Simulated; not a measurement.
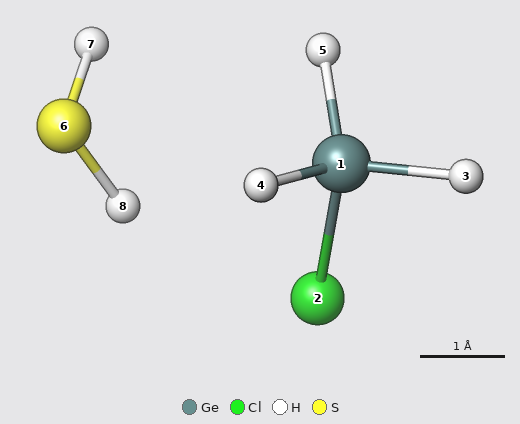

Figure 1. The structure as given in the input (ball-and-stick view, seen at a tilt; atoms are numbered from 1 in the order of the input). Sticks mark near contacts.

**Geometry relaxation of GeH$_{5}$SCl**

GeH$_{5}$SCl, computed with RKS PBE/def2-SVP.

It belongs to a series of runs on one base structure; here: end point A relaxed. Figures and captions count atoms from 1; the log counts them from 0 in places.

Input file
```yaml
crystal:
  periodic: [false, false, false]
  atoms:
    - { symbol: Ge, position_ang: [0.260805, 0.054642, -0.049477] }
    - { symbol: Cl, position_ang: [0.35406, -0.111679, 2.1567] }
    - { symbol: H, position_ang: [1.747225, -0.011377, -0.494789] }
    - { symbol: H, position_ang: [-0.370604, 1.412225, -0.413382] }
    - { symbol: H, position_ang: [-0.516115, -1.169411, -0.57863] }
    - { symbol: S, position_ang: [-3.082174, 0.179169, 0.825809] }
    - { symbol: H, position_ang: [-3.246702, -1.156009, 0.594925] }
    - { symbol: H, position_ang: [-2.196595, -0.07036, 1.860744] }
basis:
  gaussian: { orbitals: def2-SVP }
hamiltonian:
  xc: pbe
relax:
  f_tol: 0.03
  max_steps: 50
```

Hardware: 2 threads of AMD EPYC (Zen 3), 32 GiB of memory available, shared host.

Launched with:
```bash
dft run input.yaml --threads 2 --pin off --max-ram 3072MiB --backend cpu --events-out ev --progress --plain --runs-dir out
```

Log
```
The last accepted step is kept in [file] (removed where the run ends without a failure and the disk answers)
Engine: dft, x86_64-unknown-linux-gnu
Functional definition: PBE
  parameter kappa = 0.804
  parameter beta = 0.06672455060314922
  exchange = pbe_x(kappa = kappa, mu = beta*pi^2/3)
  correlation = pbe_c(beta = beta)
1041 factors; their error is unknown
mean field evaluation 1: about -79924.2380 eV, gradient 2.5e1 eV
mean field evaluation 2: about -79924.3536 eV, gradient 2.8e1 eV
mean field evaluation 4: about -79925.2921 eV, gradient 1.1e0 eV
mean field evaluation 8: about -79925.2308 eV, gradient 7.3e-2 eV
mean field -79925.23084991 eV, -2937.1980584670 hartree, gradient 5.4e-5 eV, S^2 0.000000; 0 other end points of the search recorded, 0 dependent functions left out
the calculation of the forces begins
reference -79925.23088221 eV, -2937.1980596540 hartree; 35, 35 occupied and 58, 58 virtual orbitals, 1041 factors
relax step   1: F+E_penalty+E_count = -79925.23084991 eV  Δ(F+E_penalty+E_count) = +0.000e0 eV  max|allowed force component| = 3.890e-1 eV/Å  Δτ_max = 0.0000 Å  (23 SCF iters, accepted)
these checks for a lower state are left out or cut short: starts, cluster_reference, orbital_swaps, neighbouring_geometries, increment
1041 factors; their error is unknown
mean field evaluation 16: about -79925.2761 eV, gradient 4.9e0 eV
mean field -79925.27072297 eV, -2937.1995237750 hartree, gradient 1.3e-5 eV, S^2 0.000000; 0 other end points of the search recorded, 0 dependent functions left out
the calculation of the forces begins
reference -79925.27075574 eV, -2937.1995249790 hartree; 35, 35 occupied and 58, 58 virtual orbitals, 1041 factors
relax step   2: F+E_penalty+E_count = -79925.27072297 eV  Δ(F+E_penalty+E_count) = -3.987e-2 eV  max|allowed force component| = 2.263e-1 eV/Å  Δτ_max = 0.1931 Å  (26 SCF iters, accepted)
these checks for a lower state are left out or cut short: starts, cluster_reference, orbital_swaps, neighbouring_geometries, increment
1041 factors; their error is unknown
mean field -79925.27513139 eV, -2937.1996857812 hartree, gradient 2.4e-5 eV, S^2 0.000000; 0 other end points of the search recorded, 0 dependent functions left out
the calculation of the forces begins
reference -79925.27516426 eV, -2937.1996869894 hartree; 35, 35 occupied and 58, 58 virtual orbitals, 1041 factors
relax step   3: F+E_penalty+E_count = -79925.27513139 eV  Δ(F+E_penalty+E_count) = -4.408e-3 eV  max|allowed force component| = 2.149e-1 eV/Å  Δτ_max = 0.0464 Å  (23 SCF iters, accepted)
these checks for a lower state are left out or cut short: starts, cluster_reference, orbital_swaps, neighbouring_geometries, increment
1041 factors; their error is unknown
mean field evaluation 32: about -79925.2170 eV, gradient 4.2e-4 eV
mean field -79925.21703220 eV, -2937.1975506753 hartree, gradient 1.1e-5 eV, S^2 0.000000; 0 other end points of the search recorded, 0 dependent functions left out
the calculation of the forces begins
reference -79925.21706613 eV, -2937.1975519222 hartree; 35, 35 occupied and 58, 58 virtual orbitals, 1041 factors
relax step   4: F+E_penalty+E_count = -79925.21703220 eV  Δ(F+E_penalty+E_count) = +5.810e-2 eV  max|allowed force component| = 7.419e-1 eV/Å  Δτ_max = 0.1999 Å  (25 SCF iters, rejected (line search))
these checks for a lower state are left out or cut short: starts, cluster_reference, orbital_swaps, neighbouring_geometries, increment
1041 factors; their error is unknown
mean field -79925.28155210 eV, -2937.1999217382 hartree, gradient 6.1e-5 eV, S^2 0.000000; 0 other end points of the search recorded, 0 dependent functions left out
the calculation of the forces begins
reference -79925.28158542 eV, -2937.1999229627 hartree; 35, 35 occupied and 58, 58 virtual orbitals, 1041 factors
relax step   5: F+E_penalty+E_count = -79925.28155210 eV  Δ(F+E_penalty+E_count) = -6.421e-3 eV  max|allowed force component| = 6.460e-2 eV/Å  Δτ_max = 0.0902 Å  (23 SCF iters, accepted)
these checks for a lower state are left out or cut short: starts, cluster_reference, orbital_swaps, neighbouring_geometries, increment
1041 factors; their error is unknown
mean field -79925.28018391 eV, -2937.1998714582 hartree, gradient 6.4e-5 eV, S^2 0.000000; 0 other end points of the search recorded, 0 dependent functions left out
the calculation of the forces begins
reference -79925.28021724 eV, -2937.1998726828 hartree; 35, 35 occupied and 58, 58 virtual orbitals, 1041 factors
relax step   6: F+E_penalty+E_count = -79925.28018391 eV  Δ(F+E_penalty+E_count) = +1.368e-3 eV  max|allowed force component| = 1.501e-1 eV/Å  Δτ_max = 0.0963 Å  (23 SCF iters, rejected (line search))
these checks for a lower state are left out or cut short: starts, cluster_reference, orbital_swaps, neighbouring_geometries, increment
1041 factors; their error is unknown
mean field -79925.28288528 eV, -2937.1999707313 hartree, gradient 2.5e-5 eV, S^2 0.000000; 0 other end points of the search recorded, 0 dependent functions left out
the calculation of the forces begins
reference -79925.28291864 eV, -2937.1999719574 hartree; 35, 35 occupied and 58, 58 virtual orbitals, 1041 factors
relax step   7: F+E_penalty+E_count = -79925.28288528 eV  Δ(F+E_penalty+E_count) = -1.333e-3 eV  max|allowed force component| = 1.827e-2 eV/Å  Δτ_max = 0.0481 Å  (23 SCF iters, accepted)
these checks for a lower state are left out or cut short: starts, cluster_reference, orbital_swaps, neighbouring_geometries, increment
1041 factors; their error is unknown
mean field -79925.28357578 eV, -2937.1999961070 hartree, gradient 2.6e-5 eV, S^2 0.000000; 0 other end points of the search recorded, 0 dependent functions left out
the calculation of the forces begins
reference -79925.28360918 eV, -2937.1999973343 hartree; 35, 35 occupied and 58, 58 virtual orbitals, 1041 factors
relax step   8: F+E_penalty+E_count = -79925.28357578 eV  Δ(F+E_penalty+E_count) = -6.905e-4 eV  max|allowed force component| = 3.559e-2 eV/Å  Δτ_max = 0.0492 Å  (23 SCF iters, accepted)
these checks for a lower state are left out or cut short: starts, cluster_reference, orbital_swaps, neighbouring_geometries, increment
1041 factors; their error is unknown
mean field -79925.28379039 eV, -2937.2000039937 hartree, gradient 2.7e-5 eV, S^2 0.000000; 0 other end points of the search recorded, 0 dependent functions left out
the calculation of the forces begins
reference -79925.28382386 eV, -2937.2000052238 hartree; 35, 35 occupied and 58, 58 virtual orbitals, 1041 factors
relax step   9: F+E_penalty+E_count = -79925.28379039 eV  Δ(F+E_penalty+E_count) = -2.146e-4 eV  max|allowed force component| = 6.958e-2 eV/Å  Δτ_max = 0.0583 Å  (24 SCF iters, accepted)
these checks for a lower state are left out or cut short: starts, cluster_reference, orbital_swaps, neighbouring_geometries, increment
1041 factors; their error is unknown
mean field evaluation 64: about -79925.2839 eV, gradient 2.5e-5 eV
mean field -79925.28391421 eV, -2937.2000085440 hartree, gradient 2.5e-5 eV, S^2 0.000000; 0 other end points of the search recorded, 0 dependent functions left out
the calculation of the forces begins
reference -79925.28394769 eV, -2937.2000097743 hartree; 35, 35 occupied and 58, 58 virtual orbitals, 1041 factors
relax step  10: F+E_penalty+E_count = -79925.28391421 eV  Δ(F+E_penalty+E_count) = -1.238e-4 eV  max|allowed force component| = 3.093e-2 eV/Å  Δτ_max = 0.0104 Å  (23 SCF iters, accepted)
these checks for a lower state are left out or cut short: starts, cluster_reference, orbital_swaps, neighbouring_geometries, increment
1041 factors; their error is unknown
mean field -79925.28399553 eV, -2937.2000115325 hartree, gradient 8.0e-5 eV, S^2 0.000000; 0 other end points of the search recorded, 0 dependent functions left out
the calculation of the forces begins
reference -79925.28402901 eV, -2937.2000127627 hartree; 35, 35 occupied and 58, 58 virtual orbitals, 1041 factors
relax step  11: F+E_penalty+E_count = -79925.28399553 eV  Δ(F+E_penalty+E_count) = -8.132e-5 eV  max|allowed force component| = 9.711e-4 eV/Å  Δτ_max = 0.0040 Å  (18 SCF iters, accepted)
```

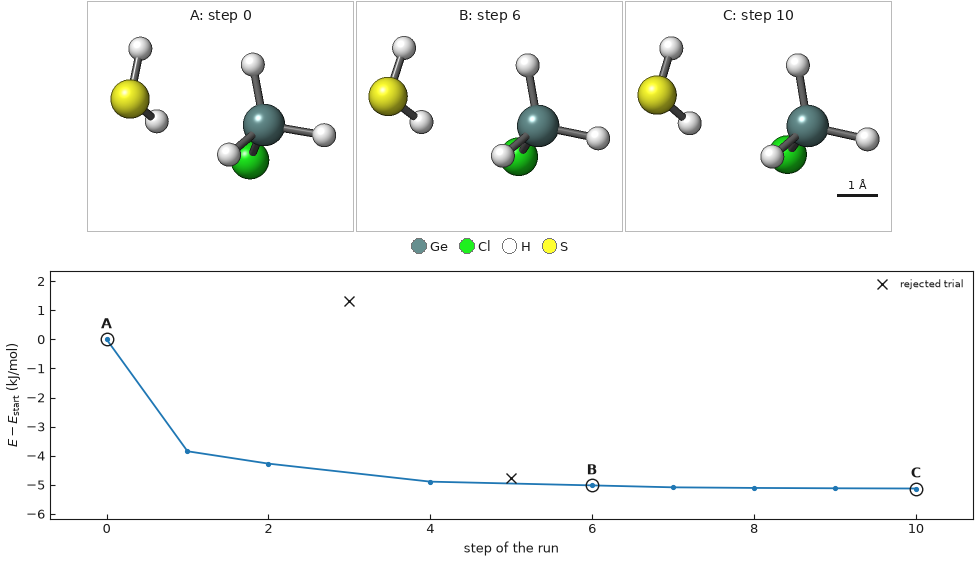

Figure 2. Frames of the relaxation (ball-and-stick view, seen at a tilt) above the curves, on which the letters mark them (the first geometry is step 0 here and step 1 in the log).

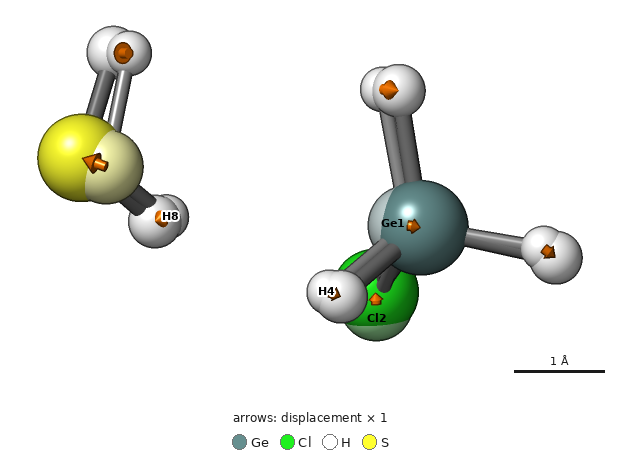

Figure 3. Start (faint) and end (solid) with the displacements as orange arrows, at true length (ball-and-stick view, seen at a tilt). The two geometries are laid on each other by the best rigid fit. Over 10 geometry steps the energy falls by 5.13 kJ/mol. Largest force component: 0.39 eV/Å at the start, 0.00097 eV/Å at the end. The line search rejected the trial steps at points 3, 5 (counted from 0) and went back. The largest moves after the best rigid fit, 0.31 Å, are those of S6 and H7. Largest moves by element: S 0.31 Å, H 0.31 Å, Ge 0.15 Å, Cl 0.14 Å. Among the contacts that change: S6–H8 1.385 → 1.365 Å, Ge1–Cl2 2.214 → 2.197 Å, Ge1–H3 1.553 → 1.549 Å. (Atoms are counted from 1 in the order of the input.)

```
1041 factors; their error is unknown
mean field -79925.28399553 eV, -2937.2000115325 hartree, gradient 8.0e-5 eV, S^2 0.000000; 1 other end points of the search recorded, 0 dependent functions left out
the calculation of the forces begins
reference -79925.28402901 eV, -2937.2000127627 hartree; 35, 35 occupied and 58, 58 virtual orbitals, 1041 factors
Total energy: -79925.28402901 eV, -2937.2000127627 hartree
Atom 0 at     0.401614     0.057468    -0.104641 Å, force    -0.000971     0.000467     0.000157 eV/Å
Atom 1 at     0.296055    -0.208146     2.073794 Å, force     0.000590    -0.000830    -0.000057 eV/Å
Atom 2 at     1.909719     0.023991    -0.455562 Å, force    -0.000021     0.000192     0.000492 eV/Å
Atom 3 at    -0.231145     1.425993    -0.436016 Å, force    -0.000349    -0.000629    -0.000393 eV/Å
Atom 4 at    -0.354045    -1.124063    -0.751989 Å, force     0.000451     0.000159     0.000095 eV/Å
Atom 5 at    -3.366559     0.119095     0.933852 Å, force    -0.000266     0.000349    -0.000167 eV/Å
Atom 6 at    -3.398910    -1.238899     0.849395 Å, force     0.000026    -0.000208    -0.000002 eV/Å
Atom 7 at    -2.306828     0.071760     1.793067 Å, force     0.000540     0.000500    -0.000124 eV/Å
Dipole moment:     0.164797    -0.138517    -0.294245 e Å
```

Trajectory as extended XYZ (Å, eV, eV/Å), 11 frames, from step=1 to step=11
```
8
Properties=species:S:1:pos:R:3:forces:R:3 step=1 energy=-79925.23085
Ge    0.2608    0.0546   -0.0495    0.2300  -0.0462   0.1077
Cl    0.3541   -0.1117    2.1567   -0.0215   0.0112  -0.1808
H     1.7472   -0.0114   -0.4948    0.0034   0.0065   0.0059
H    -0.3706    1.4122   -0.4134    0.0015   0.0061   0.0089
H    -0.5161   -1.1694   -0.5786    0.0068   0.0071  -0.0112
S    -3.0822    0.1792    0.8258    0.0585  -0.1837   0.3890
H    -3.2467   -1.1560    0.5949    0.0053   0.0890   0.0201
H    -2.1966   -0.0704    1.8607   -0.2841   0.1098  -0.3397
8
Properties=species:S:1:pos:R:3:forces:R:3 step=2 energy=-79925.27072
Ge    0.3458    0.0546   -0.0749    0.0782  -0.0016   0.1414
Cl    0.4044   -0.1133    2.1230   -0.0422  -0.0020  -0.1021
H     1.8305   -0.0031   -0.5172   -0.0109   0.0017  -0.0189
H    -0.3058    1.4093   -0.4201    0.0032  -0.0029  -0.0191
H    -0.4459   -1.1613   -0.6028    0.0004   0.0018  -0.0253
S    -3.2588    0.1649    0.9024    0.1729  -0.2263   0.2170
H    -3.3196   -1.1723    0.6233   -0.0089   0.1466   0.0272
H    -2.3007   -0.0515    1.8682   -0.1927   0.0828  -0.2201
8
Properties=species:S:1:pos:R:3:forces:R:3 step=3 energy=-79925.27513
Ge    0.3668    0.0548   -0.0790    0.0188   0.0055   0.0949
Cl    0.4032   -0.1171    2.1147   -0.0241  -0.0049  -0.0549
H     1.8502   -0.0006   -0.5232   -0.0031  -0.0001  -0.0067
H    -0.2891    1.4081   -0.4232    0.0092  -0.0011  -0.0214
H    -0.4280   -1.1575   -0.6116    0.0055  -0.0008  -0.0287
S    -3.2994    0.1592    0.9242    0.1455  -0.2149   0.1438
H    -3.3349   -1.1769    0.6350   -0.0131   0.1504   0.0290
H    -2.3190   -0.0429    1.8650   -0.1388   0.0660  -0.1559
8
Properties=species:S:1:pos:R:3:forces:R:3 step=4 energy=-79925.21703 accepted=F
Ge    0.3931    0.0703   -0.0644   -0.1532  -0.1898  -0.6725
Cl    0.2276   -0.2094    2.0902    0.1474   0.0537   0.1444
H     1.8752    0.0095   -0.5006    0.1632   0.0103   0.2328
H    -0.2133    1.4108   -0.5238   -0.0530   0.1227   0.2074
H    -0.3462   -1.1025   -0.7583   -0.0225  -0.0088   0.1265
S    -3.2720    0.1114    0.9442   -0.6532   0.7419  -0.5788
H    -3.3248   -1.2166    0.7693    0.0960  -0.5294   0.0612
H    -2.3897    0.0537    1.9453    0.4752  -0.2007   0.4790
8
Properties=species:S:1:pos:R:3:forces:R:3 step=5 energy=-79925.28155
Ge    0.3819    0.0561   -0.0960    0.0060   0.0066   0.0158
Cl    0.3187   -0.1389    2.0920    0.0028  -0.0095  -0.0048
H     1.8837    0.0045   -0.4713   -0.0035   0.0002  -0.0048
H    -0.2563    1.4122   -0.4630    0.0034   0.0055  -0.0015
H    -0.3877   -1.1458   -0.6878    0.0011  -0.0035  -0.0030
S    -3.3453    0.1430    0.9857    0.0620  -0.0515   0.0417
H    -3.3540   -1.1886    0.6979   -0.0072   0.0287   0.0148
H    -2.2912   -0.0154    1.8444   -0.0646   0.0235  -0.0584
8
Properties=species:S:1:pos:R:3:forces:R:3 step=6 energy=-79925.28018 accepted=F
Ge    0.3913    0.0660   -0.0806   -0.0609  -0.0962  -0.1501
Cl    0.3278   -0.1945    2.0985    0.0048   0.0461  -0.0179
H     1.8813    0.0079   -0.4946    0.0515   0.0046   0.0574
H    -0.2286    1.4342   -0.4447   -0.0116  -0.0192   0.0728
H    -0.3848   -1.1253   -0.6963    0.0149   0.0644   0.0270
S    -3.3578    0.1187    0.9345   -0.0614   0.0426  -0.0461
H    -3.3688   -1.2329    0.7821    0.0135  -0.0191   0.0128
H    -2.3106    0.0531    1.8031    0.0491  -0.0231   0.0440
8
Properties=species:S:1:pos:R:3:forces:R:3 step=7 energy=-79925.28288
Ge    0.3883    0.0571   -0.0972   -0.0014  -0.0028   0.0038
Cl    0.3168   -0.1600    2.0881   -0.0009  -0.0038  -0.0035
H     1.8908    0.0097   -0.4697    0.0008   0.0008  -0.0019
H    -0.2480    1.4172   -0.4536    0.0023   0.0025   0.0020
H    -0.3792   -1.1392   -0.7035    0.0032   0.0030  -0.0009
S    -3.3542    0.1359    0.9703    0.0175  -0.0183   0.0088
H    -3.3674   -1.2060    0.7407   -0.0046   0.0082   0.0080
H    -2.2972    0.0125    1.8268   -0.0168   0.0103  -0.0163
8
Properties=species:S:1:pos:R:3:forces:R:3 step=8 energy=-79925.28358
Ge    0.3940    0.0575   -0.0993   -0.0115  -0.0040  -0.0049
Cl    0.3077   -0.1798    2.0832    0.0047  -0.0024  -0.0022
H     1.8979    0.0146   -0.4667    0.0030  -0.0003   0.0047
H    -0.2396    1.4222   -0.4443    0.0015  -0.0016   0.0007
H    -0.3708   -1.1324   -0.7218    0.0053   0.0079   0.0011
S    -3.3589    0.1288    0.9544   -0.0097  -0.0349  -0.0137
H    -3.3800   -1.2230    0.7851    0.0012   0.0356   0.0111
H    -2.3003    0.0394    1.8113    0.0055  -0.0003   0.0032
8
Properties=species:S:1:pos:R:3:forces:R:3 step=9 energy=-79925.28379
Ge    0.3996    0.0591   -0.1033    0.0071  -0.0184  -0.0132
Cl    0.3011   -0.2034    2.0758   -0.0100   0.0043  -0.0026
H     1.9076    0.0200   -0.4543   -0.0009   0.0024  -0.0042
H    -0.2292    1.4276   -0.4419   -0.0029   0.0003   0.0099
H    -0.3584   -1.1233   -0.7485    0.0049   0.0109   0.0095
S    -3.3664    0.1198    0.9389   -0.0175  -0.0595  -0.0194
H    -3.3975   -1.2399    0.8381    0.0086   0.0696   0.0118
H    -2.3069    0.0674    1.7972    0.0106  -0.0096   0.0082
8
Properties=species:S:1:pos:R:3:forces:R:3 step=10 energy=-79925.28391
Ge    0.4031    0.0583   -0.1041   -0.0209  -0.0093  -0.0100
Cl    0.2940   -0.2058    2.0743    0.0103  -0.0010   0.0013
H     1.9102    0.0221   -0.4590    0.0010  -0.0005   0.0085
H    -0.2284    1.4276   -0.4352    0.0017  -0.0014  -0.0020
H    -0.3565   -1.1229   -0.7496    0.0093   0.0112   0.0033
S    -3.3659    0.1181    0.9340   -0.0090  -0.0243  -0.0071
H    -3.4002   -1.2410    0.8481    0.0056   0.0309   0.0057
H    -2.3065    0.0709    1.7934    0.0020  -0.0056   0.0004
8
Properties=species:S:1:pos:R:3:forces:R:3 step=11 energy=-79925.28400
Ge    0.4016    0.0575   -0.1046   -0.0010   0.0005   0.0002
Cl    0.2961   -0.2081    2.0738    0.0006  -0.0008  -0.0001
H     1.9097    0.0240   -0.4556    0.0000   0.0002   0.0005
H    -0.2311    1.4260   -0.4360   -0.0003  -0.0006  -0.0004
H    -0.3540   -1.1241   -0.7520    0.0005   0.0002   0.0001
S    -3.3666    0.1191    0.9339   -0.0003   0.0003  -0.0002
H    -3.3989   -1.2389    0.8494    0.0000  -0.0002   0.0000
H    -2.3068    0.0718    1.7931    0.0005   0.0005  -0.0001
```

Summary

| quantity | value |
| --- | --- |
| outcome | converged |
| total energy | −79925.2840 eV |
| mean-field energy | −79925.2840 eV |
| largest force (length of the vector) at the end | 0.001 eV/Å |
| wall time | 12 s (CPU time 23 s) |
| peak memory | 0.15 GiB |
